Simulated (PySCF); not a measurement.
```xyz
6
charge 0, multiplicity 1
Si   -0.4611    0.0327   -1.0665
H    -0.3036   -1.3424   -1.5973
H     0.8334    0.7564   -1.1401
H    -1.4686    0.7714   -1.8689
S    -1.0987   -0.2270    0.9564
H    -1.1388    1.0883    1.2291
```

What structure does this define?

Formula H4SSi. Coordination: 1 Si tetrahedral; 1 S bent.

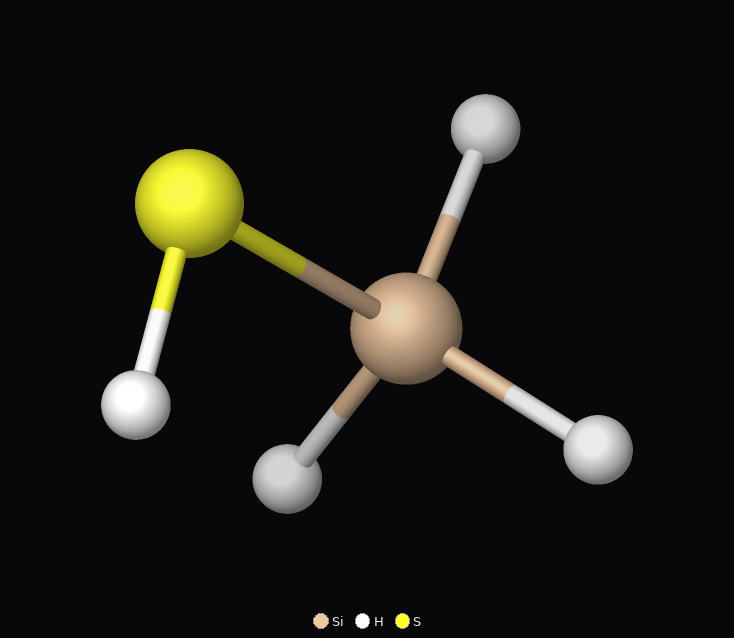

The picture comes from a calculation with PySCF.

The PBE0-D4/def2-TZVP vibrational analysis behind this (6 atoms in its input) took 70 s (wall time) on 4 threads of Intel Xeon at 2.5 GHz. The host was shared with other jobs.
